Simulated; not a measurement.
**Geometry relaxation of Ti$_{23}$O$_{48}$ (charge −4) (part 1 of 2)**

System: Ti$_{23}$O$_{48}$ (defect cell, 71 atoms in the cell, total charge −4).
Method: DFT, PBEsol, PAW, plane waves.

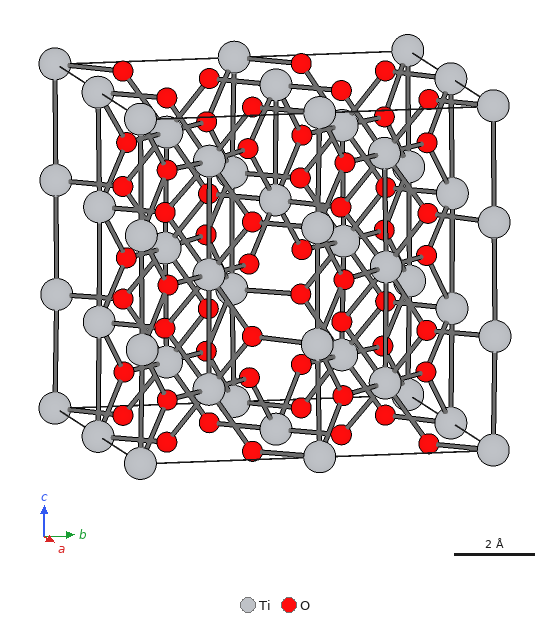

Figure 1. The structure as given in the input (ball-and-stick view of the cell of the calculation, seen slightly off an axis). An atom can appear more than once, as a periodic image.

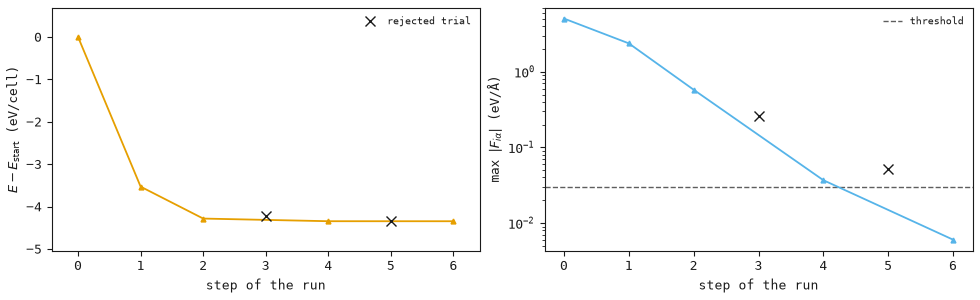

Figure 2. Progress of the relaxation, step by step (the first geometry is step 0 here and step 1 in the log).

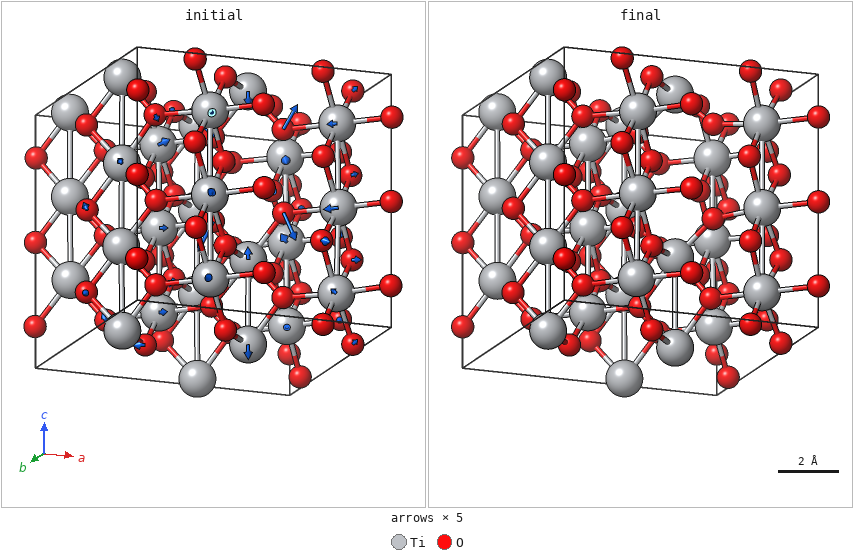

Figure 3. Before (left) and after (right) the relaxation, at one scale (ball-and-stick view of the cell of the calculation (origin shifted), seen at an oblique angle). The blue arrows give the displacements, magnified 5 times. After 6 geometry steps the energy has fallen by 4.346 eV per cell of the calculation. The largest force component goes from 5 to 0.006 eV/Å. The line search rejected the trial steps at points 3, 5 (counted from 0) and went back. The largest moves, 0.23 Å, are those of O54 and O63. By element the largest moves are O 0.23 Å, Ti 0.11 Å. The cell doesn't change. Among the contacts that change: Ti16–O64 2.012 → 1.800 Å, Ti10–Ti11 2.949 → 3.150 Å, Ti18–O54 1.992 → 1.800 Å, Ti15–O63 1.971 → 1.796 Å. Among the angles that change: Ti10–O54–Ti18 130.2° → 144.9°, Ti11–O55–Ti19 131.2° → 145.0°, Ti11–O64–Ti16 132.9° → 144.9°. (Atoms are counted from 1 in the order of the input.)

The input that produced these results follows, with the program's output.

**The input**
```yaml
crystal:
  lattice:
    - [9.182828, 0.000000, 0.000000]
    - [0.000000, 9.182828, 0.000000]
    - [0.000000, 0.000000, 8.816612]
  atoms:
    - { symbol: Ti, position: [0.999009, 0.996394, 0.001273] }
    - { symbol: Ti, position: [0.998706, 0.001536, 0.331232] }
    - { symbol: Ti, position: [0.998177, 0.999124, 0.662762] }
    - { symbol: Ti, position: [0.001593, 0.503813, 0.001342] }
    - { symbol: Ti, position: [0.001541, 0.497011, 0.328010] }
    - { symbol: Ti, position: [0.003468, 0.497405, 0.667141] }
    - { symbol: Ti, position: [0.497195, 0.997837, 0.999065] }
    - { symbol: Ti, position: [0.498652, 0.000771, 0.331889] }
    - { symbol: Ti, position: [0.500504, 0.001367, 0.666205] }
    - { symbol: Ti, position: [0.500938, 0.501405, 0.001176] }
    - { symbol: Ti, position: [0.499257, 0.499733, 0.666752] }
    - { symbol: Ti, position: [0.250098, 0.251824, 0.165653] }
    - { symbol: Ti, position: [0.249503, 0.247987, 0.496709] }
    - { symbol: Ti, position: [0.252735, 0.252213, 0.833738] }
    - { symbol: Ti, position: [0.249561, 0.748619, 0.166896] }
    - { symbol: Ti, position: [0.248483, 0.754415, 0.497074] }
    - { symbol: Ti, position: [0.249475, 0.749895, 0.833143] }
    - { symbol: Ti, position: [0.755183, 0.249814, 0.167539] }
    - { symbol: Ti, position: [0.750644, 0.250857, 0.500096] }
    - { symbol: Ti, position: [0.747917, 0.252752, 0.829076] }
    - { symbol: Ti, position: [0.750649, 0.750163, 0.165544] }
    - { symbol: Ti, position: [0.747383, 0.753927, 0.502113] }
    - { symbol: Ti, position: [0.751513, 0.747931, 0.833150] }
    - { symbol: O, position: [0.154669, 0.151350, 0.999170] }
    - { symbol: O, position: [0.150626, 0.152692, 0.336254] }
    - { symbol: O, position: [0.151711, 0.151789, 0.663522] }
    - { symbol: O, position: [0.152311, 0.657325, 0.000847] }
    - { symbol: O, position: [0.149620, 0.656603, 0.330871] }
    - { symbol: O, position: [0.156171, 0.653859, 0.669572] }
    - { symbol: O, position: [0.651370, 0.155372, 0.000979] }
    - { symbol: O, position: [0.654778, 0.149040, 0.332769] }
    - { symbol: O, position: [0.654237, 0.149962, 0.668979] }
    - { symbol: O, position: [0.654104, 0.649491, 0.003597] }
    - { symbol: O, position: [0.652202, 0.651171, 0.331606] }
    - { symbol: O, position: [0.651117, 0.648977, 0.664358] }
    - { symbol: O, position: [0.349469, 0.348958, 0.001341] }
    - { symbol: O, position: [0.343081, 0.347600, 0.331792] }
    - { symbol: O, position: [0.348998, 0.346924, 0.666445] }
    - { symbol: O, position: [0.346680, 0.848720, 0.003555] }
    - { symbol: O, position: [0.347627, 0.849285, 0.333979] }
    - { symbol: O, position: [0.346733, 0.850121, 0.664759] }
    - { symbol: O, position: [0.848236, 0.350565, 0.998415] }
    - { symbol: O, position: [0.843569, 0.351171, 0.331520] }
    - { symbol: O, position: [0.851439, 0.349481, 0.665310] }
    - { symbol: O, position: [0.847380, 0.850700, 0.000744] }
    - { symbol: O, position: [0.846779, 0.844798, 0.330205] }
    - { symbol: O, position: [0.843822, 0.848815, 0.669607] }
    - { symbol: O, position: [0.098553, 0.401224, 0.166683] }
    - { symbol: O, position: [0.094437, 0.401765, 0.504235] }
    - { symbol: O, position: [0.097784, 0.402414, 0.833064] }
    - { symbol: O, position: [0.098309, 0.901720, 0.162079] }
    - { symbol: O, position: [0.099692, 0.905362, 0.499087] }
    - { symbol: O, position: [0.101640, 0.905046, 0.828463] }
    - { symbol: O, position: [0.600452, 0.401820, 0.170393] }
    - { symbol: O, position: [0.597938, 0.400812, 0.500264] }
    - { symbol: O, position: [0.596207, 0.398822, 0.835401] }
    - { symbol: O, position: [0.598661, 0.902284, 0.167428] }
    - { symbol: O, position: [0.595627, 0.904931, 0.505171] }
    - { symbol: O, position: [0.595064, 0.906602, 0.832490] }
    - { symbol: O, position: [0.400856, 0.094746, 0.166665] }
    - { symbol: O, position: [0.399835, 0.101529, 0.498004] }
    - { symbol: O, position: [0.403066, 0.101611, 0.833629] }
    - { symbol: O, position: [0.401742, 0.597268, 0.169351] }
    - { symbol: O, position: [0.402502, 0.598684, 0.503101] }
    - { symbol: O, position: [0.395466, 0.600322, 0.834295] }
    - { symbol: O, position: [0.901238, 0.096077, 0.165981] }
    - { symbol: O, position: [0.904486, 0.097561, 0.500186] }
    - { symbol: O, position: [0.899562, 0.096247, 0.833685] }
    - { symbol: O, position: [0.903378, 0.593644, 0.159572] }
    - { symbol: O, position: [0.901969, 0.596924, 0.496026] }
    - { symbol: O, position: [0.902729, 0.599469, 0.836029] }
  symmetry: { detect: false }
kpoints:
  mp_grid: { grid: [1, 1, 1], shift: [0.25, 0.25, 0.25] }
hamiltonian:
  xc: pbesol
total_charge: -4
scf:
  occupations: { method: fermi_dirac, width: 0.01 }
relax:
  f_tol: 0.03
  max_steps: 80
  escape_saddle: false
  adjacent_minimum: "off"
output:
  forces: true
  eigenvalues: true
  populations: true
  charged_corrections: { epsilon: 100 }
```

Launch command:
```bash
dft run in.yaml --threads 4 --pin off --max-ram 61750MiB --runs-dir r --events-out ev --progress --plain --backend cuda --devices 0, --max-vram 37GiB
```

**Output**
```
Pseudopotentials: kind: paw
Functional definition: PBEsol
  exchange = pbesol_x
  correlation = pbesol_c
Crystal: 71 atoms, lattice volume = 743.455 Å³
Basis set: ecut = 420 eV, 14577 PW (Γ), exchange–correlation on 128×128×120 points (8 copies of the dense FFT grid, shifted against one another)
Bands: 355, of which v1, the nominal top of the filled ones, is band 284 counted from 1 (283 counted from 0)
Symmetry: 1 space group operations
k-points: 1
Non-local potential: Ti, projectors of the file, l = 0: 3, l = 1: 2, l = 2: 3, l = 3: 1
Non-local potential: O, projectors of the file, l = 0: 2, l = 1: 2, l = 2: 1
PAW form: soft (Blöchl's): semilocal exchange-correlation on the pseudo side does not see the compensation charge
PAW frozen core: Ti, regenerated for the run's functional, and the local potential with it (the file was generated under x = pbe(κ = 0.804, μ = 0.2195149727645171), c = pbe(β = 0.06672455060314922))
PAW frozen core: O, regenerated for the run's functional, and the local potential with it (the file was generated under x = pbe(κ = 0.804, μ = 0.2195149727645171), c = pbe(β = 0.06672455060314922))
PAW one-centre angular grid: Ti, 590 points (default); XC on 64 Gauss nodes
PAW one-centre angular grid: O, 110 points (default); XC on 64 Gauss nodes
Initial density: superposition of atomic densities (neutral atoms scaled as one to the charged cell's electrons: chi_scale 0, normalization atom), corrected by the library's trained network
Initial wavefunctions: pseudopotential atomic-orbital guess
Functional: x = pbesol(κ = 0.804, μ = 0.12345679012345678), c = pbesol(β = 0.046)
SCF iter   1: F=—  HF=-83870.894075 eV  |F-HF|=—  |Δ(HF+E_count)|=         —  Δρ=2.95e-2  dr2=9.39e0  ethr=1.77e-3  ⟨swp⟩=4.0  Hψ=1249  notcnv=0  defer=16
preconditioner: auto → Resta (q_TF=auto, 2.609 Å⁻¹)  ε∞=8.7  [insulator: Δε(μ)=1.986 eV  Ē_g=9.597 eV  σ=0.010 eV  W_gap=1.00  n_scr=234 (ndim 8)  ℏωp=26.7 eV  f_vac=0.020  D(μ)=0.00/eV (n_scr^D=0)  ε∞_Penn≈8.7]
SCF iter   2: F=—  HF=-83869.173728 eV  |F-HF|=—  |Δ(HF+E_count)|=    1.72e0  Δρ=1.60e-2  dr2=1.58e0  ethr=1.65e-3  ⟨swp⟩=2.0  Hψ=560  notcnv=0  defer=65
SCF iter   3: F=—  HF=-83868.937212 eV  |F-HF|=—  |Δ(HF+E_count)|=   2.37e-1  Δρ=7.05e-3  dr2=9.50e-1  ethr=2.77e-4  ⟨swp⟩=2.0  Hψ=565  notcnv=0  defer=65
SCF iter   4: F=—  HF=-83868.817987 eV  |F-HF|=—  |Δ(HF+E_count)|=   1.19e-1  Δρ=3.07e-3  dr2=7.81e-2  ethr=1.67e-4  ⟨swp⟩=2.0  Hψ=387  notcnv=0  defer=65
SCF iter   5: F=—  HF=-83868.805405 eV  |F-HF|=—  |Δ(HF+E_count)|=   1.26e-2  Δρ=1.85e-3  dr2=3.37e-2  ethr=1.37e-5  ⟨swp⟩=2.0  Hψ=564  notcnv=0  defer=65
SCF iter   6: F=—  HF=-83868.805490 eV  |F-HF|=—  |Δ(HF+E_count)|=   8.58e-5  Δρ=6.16e-4  dr2=3.75e-3  ethr=5.93e-6  ⟨swp⟩=2.0  Hψ=438  notcnv=0  defer=65
SCF iter   7: F=—  HF=-83868.805019 eV  |F-HF|=—  |Δ(HF+E_count)|=   4.71e-4  Δρ=3.12e-4  dr2=8.44e-4  ethr=6.61e-7  ⟨swp⟩=2.0  Hψ=445  notcnv=0  defer=65
SCF iter   8: F=—  HF=-83868.805311 eV  |F-HF|=—  |Δ(HF+E_count)|=   2.91e-4  Δρ=2.32e-4  dr2=4.36e-4  ethr=1.49e-7  ⟨swp⟩=2.0  Hψ=442  notcnv=0  defer=65
SCF iter   9: F=—  HF=-83868.805324 eV  |F-HF|=—  |Δ(HF+E_count)|=   1.28e-5  Δρ=9.55e-5  dr2=7.76e-5  ethr=7.68e-8  ⟨swp⟩=2.0  Hψ=439  notcnv=0  defer=65
SCF iter  10: F=-83868.805334 eV  HF=-83868.805331 eV  |F-HF|=2.85e-6  |Δ(HF+E_count)|=   7.17e-6  Δρ=3.76e-5  dr2=1.34e-5  ethr=3.96e-9  ⟨swp⟩=10.0  Hψ=1643  notcnv=0
SCF 1 converged in 10 iterations: F = -83868.805334 eV  dr2 = 1.34e-5
  greatest PAW one-centre occupation: 0.999 electrons in one spin orbital (limit 2), on the Ti atom at site 16 (counted from 0), in its partial waves of l = 0
relax step   1: F+E_penalty+E_count = -83868.80533371 eV  Δ(F+E_penalty+E_count) = +0.000e0 eV  max|allowed force component| = 5.048e0 eV/Å  Δτ_max = 0.0000 Å  (10 SCF iters, dr2 threshold 2.25e-5 eV, accepted)
Initial density: handed on by an earlier stage of this run
Initial wavefunctions: those handed on with the density
iter 1 solved again at ethr=1.49e-4 eV; its pass at ethr=3.10e-3 eV (dr2=8.48e-1 eV) is discarded
SCF iter   1: F=—  HF=-83872.457603 eV  |F-HF|=—  |Δ(HF+E_count)|=         —  Δρ=1.13e-2  dr2=8.50e-1  ethr=1.49e-4  ⟨swp⟩=1.0  Hψ=1041  notcnv=0  defer=65
preconditioner: auto → Resta (q_TF=auto, 2.609 Å⁻¹)  ε∞=8.7  [insulator: Δε(μ)=1.991 eV  Ē_g=9.598 eV  σ=0.010 eV  W_gap=1.00  n_scr=234 (ndim 8)  ℏωp=26.7 eV  f_vac=0.015  D(μ)=0.00/eV (n_scr^D=0)  ε∞_Penn≈8.7]
SCF iter   2: F=—  HF=-83872.374545 eV  |F-HF|=—  |Δ(HF+E_count)|=   8.31e-2  Δρ=6.57e-3  dr2=2.88e-1  ethr=1.49e-4  ⟨swp⟩=4.0  Hψ=452  notcnv=0  defer=65
SCF iter   3: F=—  HF=-83872.335027 eV  |F-HF|=—  |Δ(HF+E_count)|=   3.95e-2  Δρ=2.76e-3  dr2=2.84e-2  ethr=5.08e-5  ⟨swp⟩=2.0  Hψ=563  notcnv=0  defer=67
SCF iter   4: F=—  HF=-83872.336606 eV  |F-HF|=—  |Δ(HF+E_count)|=   1.58e-3  Δρ=1.05e-3  dr2=7.91e-3  ethr=5.00e-6  ⟨swp⟩=3.0  Hψ=444  notcnv=0  defer=67
SCF iter   5: F=—  HF=-83872.335633 eV  |F-HF|=—  |Δ(HF+E_count)|=   9.73e-4  Δρ=2.90e-4  dr2=7.73e-4  ethr=1.39e-6  ⟨swp⟩=2.0  Hψ=443  notcnv=0  defer=67
SCF iter   6: F=—  HF=-83872.335620 eV  |F-HF|=—  |Δ(HF+E_count)|=   1.29e-5  Δρ=1.52e-4  dr2=2.12e-4  ethr=1.36e-7  ⟨swp⟩=2.0  Hψ=502  notcnv=0  defer=67
SCF iter   7: F=-83872.335610 eV  HF=-83872.335630 eV  |F-HF|=2.01e-5  |Δ(HF+E_count)|=   1.07e-5  Δρ=7.30e-5  dr2=4.17e-5  ethr=1.76e-8  ⟨swp⟩=9.0  Hψ=1660  notcnv=0
relax step   2: F+E_penalty+E_count = -83872.33561042 eV  Δ(F+E_penalty+E_count) = -3.530e0 eV  max|allowed force component| = 2.372e0 eV/Å  Δτ_max = 0.1792 Å  (7 SCF iters, dr2 threshold 1.00e-4 eV, accepted)
preconditioner: auto → Resta (q_TF=auto, 2.609 Å⁻¹)  ε∞=8.7  [insulator: Δε(μ)=2.049 eV  Ē_g=9.616 eV  σ=0.010 eV  W_gap=1.00  n_scr=234 (ndim 8)  ℏωp=26.7 eV  f_vac=0.016  D(μ)=0.00/eV (n_scr^D=0)  ε∞_Penn≈8.7]
relax step   3: F+E_penalty+E_count = -83873.08834465 eV  Δ(F+E_penalty+E_count) = -7.527e-1 eV  max|allowed force component| = 5.783e-1 eV/Å  Δτ_max = 0.1045 Å  (8 SCF iters, dr2 threshold 1.00e-4 eV, accepted)
preconditioner: auto → Resta (q_TF=auto, 2.609 Å⁻¹)  ε∞=8.7  [insulator: Δε(μ)=2.074 eV  Ē_g=9.636 eV  σ=0.010 eV  W_gap=1.00  n_scr=234 (ndim 8)  ℏωp=26.7 eV  f_vac=0.018  D(μ)=0.00/eV (n_scr^D=0)  ε∞_Penn≈8.7]
relax step   4: F+E_penalty+E_count = -83873.02001041 eV  Δ(F+E_penalty+E_count) = +6.833e-2 eV  max|allowed force component| = 2.586e-1 eV/Å  Δτ_max = 0.1492 Å  (8 SCF iters, dr2 threshold 2.09e-5 eV, rejected (line search))
preconditioner: auto → Resta (q_TF=auto, 2.609 Å⁻¹)  ε∞=8.7  [insulator: Δε(μ)=2.075 eV  Ē_g=9.622 eV  σ=0.010 eV  W_gap=1.00  n_scr=234 (ndim 8)  ℏωp=26.7 eV  f_vac=0.017  D(μ)=0.00/eV (n_scr^D=0)  ε∞_Penn≈8.7]
SCF 5 converged in 11 iterations: F = -83873.150892 eV  dr2 = 6.70e-8
  greatest PAW one-centre occupation: 0.999 electrons in one spin orbital (limit 2), on the Ti atom at site 4 (counted from 0), in its partial waves of l = 0
relax step   5: F+E_penalty+E_count = -83873.15089209 eV  Δ(F+E_penalty+E_count) = -6.255e-2 eV  max|allowed force component| = 3.684e-2 eV/Å  Δτ_max = 0.0624 Å  (11 SCF iters, accepted)
SCF iter   1: F=—  HF=-83873.148671 eV  |F-HF|=—  |Δ(HF+E_count)|=         —  Δρ=7.85e-4  dr2=1.63e-3  ethr=3.52e-6  ⟨swp⟩=2.0  Hψ=684  notcnv=0  defer=64
preconditioner: auto → Resta (q_TF=auto, 2.609 Å⁻¹)  ε∞=8.7  [insulator: Δε(μ)=2.067 eV  Ē_g=9.609 eV  σ=0.010 eV  W_gap=1.00  n_scr=234 (ndim 8)  ℏωp=26.7 eV  f_vac=0.017  D(μ)=0.00/eV (n_scr^D=0)  ε∞_Penn≈8.7]
SCF iter   2: F=—  HF=-83873.148307 eV  |F-HF|=—  |Δ(HF+E_count)|=   3.63e-4  Δρ=4.04e-4  dr2=4.55e-4  ethr=2.87e-7  ⟨swp⟩=1.0  Hψ=409  notcnv=0  defer=64
SCF iter   3: F=—  HF=-83873.148207 eV  |F-HF|=—  |Δ(HF+E_count)|=   9.97e-5  Δρ=1.32e-4  dr2=1.31e-4  ethr=8.01e-8  ⟨swp⟩=2.0  Hψ=548  notcnv=0  defer=64
SCF iter   4: F=—  HF=-83873.148182 eV  |F-HF|=—  |Δ(HF+E_count)|=   2.51e-5  Δρ=3.54e-5  dr2=6.88e-6  ethr=2.30e-8  ⟨swp⟩=2.0  Hψ=563  notcnv=0  defer=64
SCF iter   5: F=—  HF=-83873.150577 eV  |F-HF|=—  |Δ(HF+E_count)|=   2.39e-3  Δρ=1.51e-5  dr2=1.59e-6  ethr=1.21e-9  ⟨swp⟩=2.0  Hψ=442  notcnv=0  defer=64
SCF iter   6: F=—  HF=-83873.150577 eV  |F-HF|=—  |Δ(HF+E_count)|=   1.57e-7  Δρ=5.40e-6  dr2=2.00e-7  ethr=2.79e-10  ⟨swp⟩=2.0  Hψ=567  notcnv=0  defer=64
SCF iter   7: F=-83873.150577 eV  HF=-83873.150577 eV  |F-HF|=2.62e-8  |Δ(HF+E_count)|=   8.61e-9  Δρ=2.73e-6  dr2=5.38e-8  ethr=1.76e-11  ⟨swp⟩=9.0  Hψ=1427  notcnv=0
SCF 6 converged in 7 iterations: F = -83873.150577 eV  dr2 = 5.38e-8
relax step   6: F+E_penalty+E_count = -83873.15057677 eV  Δ(F+E_penalty+E_count) = +3.153e-4 eV  max|allowed force component| = 5.133e-2 eV/Å  Δτ_max = 0.0088 Å  (7 SCF iters, rejected (line search))
```

Timing: the PBEsol relaxation behind this (71 atoms in its input) needed 19 s (wall time) on one NVIDIA H100 GPU, with 4 threads of AMD EPYC 7R13. The host was shared with other jobs. The program was a development build.
